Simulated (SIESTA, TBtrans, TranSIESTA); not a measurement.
**Transport through Sn chain with one Pt atom in line (relaxed at zero bias, lead layers held)**

How does Sn chain with one Pt atom in line (relaxed at zero bias, lead layers held) carry current as the voltage rises? The current runs along the third cell vector; the first and last atoms are layers of the leads.

Calculated with SIESTA 5.4.2, TranSIESTA 5.4.2 and TBtrans 5.4.2; PBE, numerical atomic orbitals (DZP), PseudoDojo norm-conserving files converted to PSML; Green functions with half-infinite leads, in the first sound run; inputs show where later runs differ.

## Step 1: Starting point

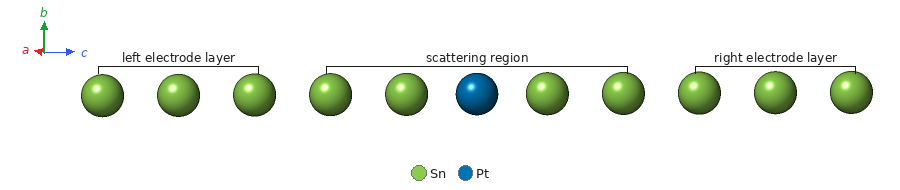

The starting structure, seen from the side, with the c axis across the page (tin green, platinum blue).

The cell holds 11 atoms: 10 Sn and 1 Pt. Cell: a = 9.000 Å, b = 9.000 Å, c = 29.842 Å, α = 90.0°, β = 90.0°, γ = 90.0°. Regions: left electrode layer, 3 atoms (3 Sn); scattering region, 5 atoms (4 Sn and 1 Pt); right electrode layer, 3 atoms (3 Sn). Vacuum lies along a and b. The structure's axis is c.

## Step 2: Relaxation with the leads held

The cell was put together by a script, and a conductance hangs on how the channel binds, so the channel relaxes first, in a cell of fixed length. The input lists the atoms that are held; the electrode layers are among them, since they must match the electrode run.

File RELAX.fdf:

```
SystemLabel RELAX
NumberOfAtoms 11
NumberOfSpecies 2
%block ChemicalSpeciesLabel
  1 50 Sn
  2 78 Pt
%endblock ChemicalSpeciesLabel
LatticeConstant 1.0 Ang
%block LatticeVectors
  9.000000 0.000000 0.000000
  0.000000 9.000000 0.000000
  0.000000 0.000000 29.842400
%endblock LatticeVectors
AtomicCoordinatesFormat Ang
%block AtomicCoordinatesAndAtomicSpecies
  4.500000 4.500000 1.375000 1
  4.500000 4.500000 4.125000 1
  4.500000 4.500000 6.875000 1
  4.500000 4.500000 9.625000 1
  4.500000 4.500000 12.375000 1
  4.500000 4.500000 14.921200 2
  4.500000 4.500000 17.467400 1
  4.500000 4.500000 20.217400 1
  4.500000 4.500000 22.967400 1
  4.500000 4.500000 25.717400 1
  4.500000 4.500000 28.467400 1
%endblock AtomicCoordinatesAndAtomicSpecies
XC.Functional GGA
XC.Authors PBE
PAO.BasisSize DZP
PAO.EnergyShift 0.01 Ry
PAO.SplitNorm 0.15
Mesh.Cutoff 300 Ry
ElectronicTemperature 800 K
Spin non-polarized
MaxSCFIterations 100
SCF.MustConverge false
SCF.DM.Tolerance 0.0002
SCF.H.Tolerance 0.002 eV
SCF.Mixer.Method Pulay
SCF.Mixer.Weight 0.1
SCF.Mixer.History 10
WriteMullikenPop 1
%block kgrid.MonkhorstPack
  1 0 0 0.0
  0 1 0 0.0
  0 0 4 0.0
%endblock kgrid.MonkhorstPack
MD.TypeOfRun Broyden
MD.Steps 40
MD.MaxForceTol 0.05 eV/Ang
MD.MaxDispl 0.15 Ang
Geometry.Must.Converge false
WriteForces true
WriteMDXmol true
%block Geometry.Constraints
  atom [1 -- 3]
  atom [9 -- 11]
%endblock Geometry.Constraints
```

Command:

```sh
$ OMP_NUM_THREADS=1 mpirun -n 4 siesta RELAX.fdf > relax.out
```

Log:

```text
[set-up: chosen lines alone; mixer, timer, moment and ruler lines and repeats of a warning are left out throughout]
                           *  WELCOME TO SIESTA  *
reinit: Reading from file RELAX.fdf
reinit: System Label: RELAX
Semicore shell(s) with 10 electrons included in the valence for Sn
Semicore shell(s) with  8 electrons included in the valence for Pt
%block PAO.Basis                 # Define Basis set
# WARNING: This information might be incomplete!
Sn                    4                    # Species label, number of l-shells
 n=5   0   2                         # n, l, Nzeta
   5.669      4.110
   1.000      1.000
 n=5   1   2                         # n, l, Nzeta
   7.445      5.490
   1.000      1.000
 n=4   2   1                         # n, l, Nzeta
   3.320
   1.000
 n=5   2   1                         # n, l, Nzeta
   7.445
   1.000
Pt                    5                    # Species label, number of l-shells
 n=5   0   1                         # n, l, Nzeta
   2.496
   1.000
 n=6   0   2                         # n, l, Nzeta
   6.393      4.658
   1.000      1.000
 n=5   1   1                         # n, l, Nzeta
   2.949
   1.000
 n=6   1   1                         # n, l, Nzeta
   6.393
   1.000
 n=5   2   2                         # n, l, Nzeta
   4.859      3.270
   1.000      1.000
%endblock PAO.Basis
siesta: System type = chain
initatomlists: Number of atoms, orbitals, and projectors:     11   199   212
redata: Spin configuration                          = none
redata: Mesh Cutoff                                 =   300.0000 Ry
redata: Max. number of SCF Iter                     =      100
Total number of electrons:   158.000000
siesta: k-grid: Number of k-points = 3
  [ 1 -- 3 ]
  [ 9 -- 11 ]
                        Begin Broyden opt. move =      0
Attempting to read DM from file... Failed...
InitMesh: MESH = 96 x 96 x 320 = 2949120
InitMesh: Mesh cutoff (required, used) =   300.000   314.456 Ry
[...]
iscf     Eharris(eV)        E_KS(eV)     FreeEng(eV)     dDmax    Ef(eV) dHmax(eV)
   scf:    1   -24397.960232   -24775.739932   -24775.919814  1.798037 -3.094741 93.837123
   scf:    2   -23734.493261   -24657.931457   -24658.163269  1.886591 -3.398324 72.879797
   scf:    3   -24982.187409   -24954.295712   -24954.510757  0.821332 -3.638632 18.331062
   scf:    4   -24965.812756   -24962.404958   -24962.614089  0.143128 -3.699544 14.294111
   scf:    5   -24968.894874   -24966.110230   -24966.319154  0.076396 -3.760803  8.231656
   scf:    6   -24700.443369   -24885.824385   -24886.143251  1.498516 -3.713045 59.450185
   scf:    7   -24943.166763   -24966.711058   -24966.917592  1.347106 -4.098157  9.147409
   scf:    8   -24967.896289   -24967.340159   -24967.545280  0.016017 -4.121290  7.456437
   scf:    9   -24968.762011   -24968.219952   -24968.420808  0.081548 -4.118643  2.985782
   scf:   10   -24968.305649   -24968.263939   -24968.464696  0.003947 -4.118088  2.673270
   scf:   11   -24967.886093   -24968.115828   -24968.320264  0.053898 -4.108330  4.034529
   scf:   12   -24968.392381   -24968.266566   -24968.469763  0.019163 -4.108232  2.944504
[... 42 or more further cycles, with the geometry moves between them ...]
   scf:    5   -24967.973715   -24968.251679   -24968.452109  0.016838 -4.094965  3.125650
   scf:    6   -24968.420486   -24968.460505   -24968.671619  0.024959 -4.093635  0.324200
   scf:    7   -24968.466261   -24968.465626   -24968.673453  0.002919 -4.094366  0.147391
   scf:    8   -24968.465189   -24968.465444   -24968.673396  0.000517 -4.094508  0.158273
   scf:    9   -24968.465120   -24968.465303   -24968.673638  0.000294 -4.094552  0.116816
   scf:   10   -24968.463972   -24968.464803   -24968.673994  0.001032 -4.094694  0.010382
   scf:   11   -24968.464623   -24968.464884   -24968.673662  0.000619 -4.094998  0.107359
   scf:   12   -24968.464029   -24968.464597   -24968.673998  0.000530 -4.094818  0.006261
   scf:   13   -24968.464580   -24968.464592   -24968.674002  0.000117 -4.094795  0.006113
   scf:   14   -24968.464634   -24968.464613   -24968.674003  0.000019 -4.094807  0.003330
   scf:   15   -24968.464616   -24968.464614   -24968.674003  0.000021 -4.094858  0.003958
   scf:   16   -24968.464677   -24968.464646   -24968.674003  0.000020 -4.094875  0.000065
SCF Convergence by DM+H criterion
max |DM_out - DM_in|         :     0.0000203984
max |H_out - H_in|      (eV) :     0.0000648691
SCF cycle converged after 16 iterations
[...]
siesta: E_KS(eV) =           -24968.4646
[...]
Max    0.028358    constrained
[...]
outcoor: Relaxed atomic coordinates (Ang):
[...]
siesta: Final energy (eV):
siesta:  Band Struct. =   -3411.393877
siesta:       Kinetic =   13809.321692
siesta:       Hartree =   16442.871277
siesta:         Edftu =       0.000000
siesta:       Eso     =       0.000000
siesta:    Ext. field =       0.000000
siesta:         Exch. =   -6260.316227
siesta:         Corr. =    -372.307353
siesta:     Bulk bias =       0.000000
siesta:   Exch.-corr. =   -6632.623581
siesta:  Ion-electron =  -46239.064595
siesta:       Ion-ion =   -2348.969439
siesta:       Ekinion =       0.000000
siesta: D3 dispersion =       0.000000
siesta:         Total =  -24968.464646
siesta:         Fermi =      -4.094875
siesta: Atomic forces (eV/Ang):
siesta:      1    0.000000    0.000000   -0.098765
siesta:      2    0.000000    0.000000   -0.314261
siesta:      3    0.000000   -0.000000    0.526079
siesta:      4    0.000000    0.000000    0.001849
siesta:      5    0.000000    0.000000    0.028351
siesta:      6   -0.000000   -0.000000    0.000018
siesta:      7    0.000000    0.000000   -0.028358
siesta:      8   -0.000000    0.000000   -0.001861
siesta:      9    0.000000    0.000000   -0.526078
siesta:     10   -0.000000   -0.000000    0.314261
siesta:     11   -0.000000   -0.000000    0.098765
siesta: ----------------------------------------
siesta:    Tot    0.000000    0.000000    0.000000
[...]
WARNING: BASIS_ENTHALPY and BASIS_HARRIS_ENTHALPY files are deprecated. They will be removed in future releases.
[...]
Mulliken Atomic Populations:
Atom #   charge [q] valence [e]  Species
     1    -0.001876   14.001876  Sn
     2     0.001736   13.998264  Sn
     3     0.005006   13.994994  Sn
     4    -0.027113   14.027113  Sn
     5     0.164881   13.835119  Sn
     6    -0.285266   18.285266  Pt
     7     0.164881   13.835119  Sn
     8    -0.027113   14.027113  Sn
     9     0.005006   13.994994  Sn
    10     0.001736   13.998264  Sn
    11    -0.001876   14.001876  Sn
--------------------
 Total     0.000000
[...]
Job completed
Job completed
```

The job ended after 55 s (4 MPI ranks of Arm Neoverse V2, shared host; peak memory 1.1 GiB).

Relaxation path:

```csv
step,energy less that of the first step (eV)
1,0.0000
2,-0.0107
3,-0.0256
```

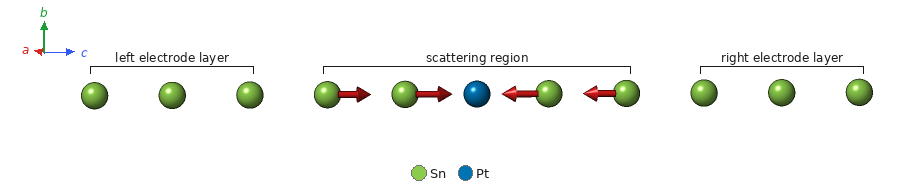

Displacements in the relaxation, exaggerated; the longest in the cell stands for 0.04 Å.

The atoms that moved most (Å):

```csv
atom,dx,dy,dz,length
Sn7,0.000,0.000,-0.038,0.038
Sn5,0.000,0.000,0.038,0.038
Sn4,0.000,0.000,0.034,0.034
Sn8,0.000,0.000,-0.034,0.034
```

The relaxed structure:

```cif
data_structure
_symmetry_space_group_name_H-M 'P 1'
_symmetry_Int_Tables_number 1
_cell_length_a 9.0000
_cell_length_b 9.0000
_cell_length_c 29.8424
_cell_angle_alpha 90.000
_cell_angle_beta 90.000
_cell_angle_gamma 90.000
_cell_volume 2417.23
loop_
_atom_site_label
_atom_site_type_symbol
_atom_site_fract_x
_atom_site_fract_y
_atom_site_fract_z
_atom_site_occupancy
Sn1 Sn 0.50000 0.50000 0.04608 1
Sn2 Sn 0.50000 0.50000 0.13823 1
Sn3 Sn 0.50000 0.50000 0.23038 1
Sn4 Sn 0.50000 0.50000 0.32366 1
Sn5 Sn 0.50000 0.50000 0.41594 1
Pt6 Pt 0.50000 0.50000 0.50000 1
Sn7 Sn 0.50000 0.50000 0.58406 1
Sn8 Sn 0.50000 0.50000 0.67634 1
Sn9 Sn 0.50000 0.50000 0.76962 1
Sn10 Sn 0.50000 0.50000 0.86177 1
Sn11 Sn 0.50000 0.50000 0.95392 1
```

This step gave:

```yaml
free_energy: -24968.6740 eV
fermi_energy: -4.095 eV
orbitals: 199
largest_force_component_on_a_free_atom: 0.02836 eV/Å
geometry_steps: 4
```

The path lists 3 of the run's 4 geometries; the energy of the last one is missing from the table. From the first geometry to the last the energy changes by -0.0302 eV.

## Step 3: Bulk run of the lead

This step: PBE, numerical atomic orbitals (DZP), PseudoDojo norm-conserving files converted to PSML; periodic bulk run (SIESTA 5.4.2).

System of this step: principal layer of the lead. The cell holds 3 atoms: 3 Sn. Its edges and angles: a = 9.000 Å, b = 9.000 Å, c = 8.250 Å, α = 90.0°, β = 90.0°, γ = 90.0°. Vacuum lies along a and b. The structure's axis is c.

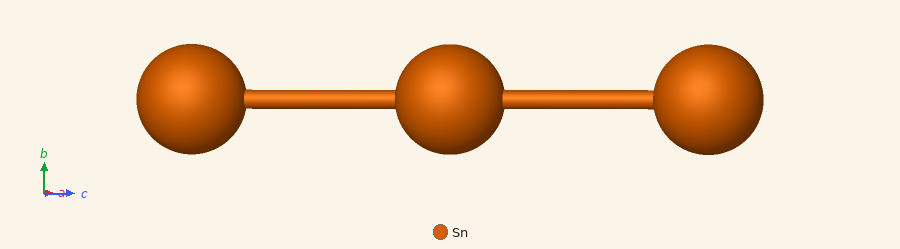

The cell of this step (tin orange).

The half-infinite leads enter through self-energies, which come from the Hamiltonian of one bulk principal layer. This run also gives the lead's Fermi level, to which the junction is matched.

File ELEC.fdf:

```
SystemLabel ELEC
NumberOfAtoms 3
NumberOfSpecies 2
%block ChemicalSpeciesLabel
  1 50 Sn
  2 78 Pt
%endblock ChemicalSpeciesLabel
LatticeConstant 1.0 Ang
%block LatticeVectors
  9.000000 0.000000 0.000000
  0.000000 9.000000 0.000000
  0.000000 0.000000 8.250000
%endblock LatticeVectors
AtomicCoordinatesFormat Ang
%block AtomicCoordinatesAndAtomicSpecies
  4.500000 4.500000 1.375000 1
  4.500000 4.500000 4.125000 1
  4.500000 4.500000 6.875000 1
%endblock AtomicCoordinatesAndAtomicSpecies
XC.Functional GGA
XC.Authors PBE
PAO.BasisSize DZP
PAO.EnergyShift 0.01 Ry
PAO.SplitNorm 0.15
Mesh.Cutoff 300 Ry
ElectronicTemperature 300 K
Spin non-polarized
MaxSCFIterations 200
SCF.MustConverge true
SCF.DM.Tolerance 0.0001
SCF.H.Tolerance 0.001 eV
SCF.Mixer.Method Pulay
SCF.Mixer.Weight 0.1
SCF.Mixer.History 10
WriteMullikenPop 1
%block kgrid.MonkhorstPack
  1 0 0 0.0
  0 1 0 0.0
  0 0 38 0.0
%endblock kgrid.MonkhorstPack
Diag.ParallelOverK true
TS.HS.Save true
TS.DE.Save true
```

Command:

```sh
$ OMP_NUM_THREADS=1 mpirun -n 4 siesta ELEC.fdf > main.lead.out
```

Log:

```text
[set-up: chosen lines alone; mixer, timer, moment and ruler lines and repeats of a warning are left out throughout]
                           *  WELCOME TO SIESTA  *
reinit: Reading from file ELEC.fdf
reinit: System Label: ELEC
Semicore shell(s) with 10 electrons included in the valence for Sn
Semicore shell(s) with  8 electrons included in the valence for Pt
%block PAO.Basis                 # Define Basis set
# WARNING: This information might be incomplete!
Sn                    4                    # Species label, number of l-shells
 n=5   0   2                         # n, l, Nzeta
   5.669      4.110
   1.000      1.000
 n=5   1   2                         # n, l, Nzeta
   7.445      5.490
   1.000      1.000
 n=4   2   1                         # n, l, Nzeta
   3.320
   1.000
 n=5   2   1                         # n, l, Nzeta
   7.445
   1.000
Pt                    5                    # Species label, number of l-shells
 n=5   0   1                         # n, l, Nzeta
   2.496
   1.000
 n=6   0   2                         # n, l, Nzeta
   6.393      4.658
   1.000      1.000
 n=5   1   1                         # n, l, Nzeta
   2.949
   1.000
 n=6   1   1                         # n, l, Nzeta
   6.393
   1.000
 n=5   2   2                         # n, l, Nzeta
   4.859      3.270
   1.000      1.000
%endblock PAO.Basis
siesta: System type = chain
initatomlists: Number of atoms, orbitals, and projectors:      3    54    54
redata: Spin configuration                          = none
redata: Mesh Cutoff                                 =   300.0000 Ry
redata: Max. number of SCF Iter                     =      200
Total number of electrons:    42.000000
siesta: k-grid: Number of k-points = 20
Attempting to read DM from file... Failed...
InitMesh: MESH = 96 x 96 x 90 = 829440
InitMesh: Mesh cutoff (required, used) =   300.000   314.456 Ry
[...]
iscf     Eharris(eV)        E_KS(eV)     FreeEng(eV)     dDmax    Ef(eV) dHmax(eV)
   scf:    1    -6428.347236    -6425.369733    -6425.376214  0.934598 -3.579368  2.905500
   scf:    2    -6425.462225    -6425.416461    -6425.423177  0.012536 -3.653554  2.500256
   scf:    3    -6425.656228    -6425.556677    -6425.563325  0.078789 -4.122097  0.125808
   scf:    4    -6425.550716    -6425.553941    -6425.560860  0.009942 -4.211158  0.330492
   scf:    5    -6425.560163    -6425.557450    -6425.564275  0.013406 -4.061419  0.022212
   scf:    6    -6425.557534    -6425.557495    -6425.564283  0.001087 -4.069147  0.014015
   scf:    7    -6425.557494    -6425.557495    -6425.564286  0.000215 -4.066851  0.000928
mix: Pulay -- inversion failed, > SVD [rank/size] 4 / 6
   scf:    8    -6425.557495    -6425.557495    -6425.564286  0.000009 -4.066824  0.000536
SCF Convergence by DM+H criterion
max |DM_out - DM_in|         :     0.0000090189
max |H_out - H_in|      (eV) :     0.0005361982
SCF cycle converged after 8 iterations
[...]
siesta: E_KS(eV) =            -6425.5575
[...]
Max    0.000000    constrained
[...]
siesta: Final energy (eV):
siesta:  Band Struct. =    -845.888632
siesta:       Kinetic =    3835.813000
siesta:       Hartree =    4138.476785
siesta:         Edftu =       0.000000
siesta:       Eso     =       0.000000
siesta:    Ext. field =       0.000000
siesta:         Exch. =   -1695.555005
siesta:         Corr. =    -100.317922
siesta:     Bulk bias =       0.000000
siesta:   Exch.-corr. =   -1795.872928
siesta:  Ion-electron =  -11937.314760
siesta:       Ion-ion =    -666.659592
siesta:       Ekinion =       0.000000
siesta: D3 dispersion =       0.000000
siesta:         Total =   -6425.557495
siesta:         Fermi =      -4.066824
[...]
WARNING: BASIS_ENTHALPY and BASIS_HARRIS_ENTHALPY files are deprecated. They will be removed in future releases.
[...]
Mulliken Atomic Populations:
Atom #   charge [q] valence [e]  Species
     1    -0.000000   14.000000  Sn
     2     0.000000   14.000000  Sn
     3     0.000000   14.000000  Sn
--------------------
 Total    -0.000000
[...]
Job completed
Job completed
```

Run time: 3.8 s. Hardware: 4 MPI ranks; peak memory 0.78 GiB.

This step gave:

```yaml
free_energy: -6425.5643 eV
fermi_energy: -4.067 eV
orbitals: 54
largest_coupling_past_the_next_principal_layer: 0 eV
```

SIESTA lists orbital radii in bohr. The longest on the lead's atoms, 7.45 bohr, is 3.94 Å, so two such orbitals overlap up to 7.88 Å; the nearest atoms of layers two apart are 11.00 Å apart. The projectors of the pseudopotentials let the Hamiltonian reach a little farther than the overlap.

A principal layer may touch only the next one. The stored Hamiltonian has no element past the next layer.

[end of part 1 of 5]

[Logs are printed without paths, hosts, clocks, repeated set-up lines and the standing remarks that a program may print on its own settings, such as how far it seeks lower states.]

[Hosts, paths, dates, database ids (printed as entryN), source tags and the programs' standing remarks are cut or masked in the printed files.]

[The hand estimate by Mott's formula is printed only where it lies within 25 % of the full integral.]
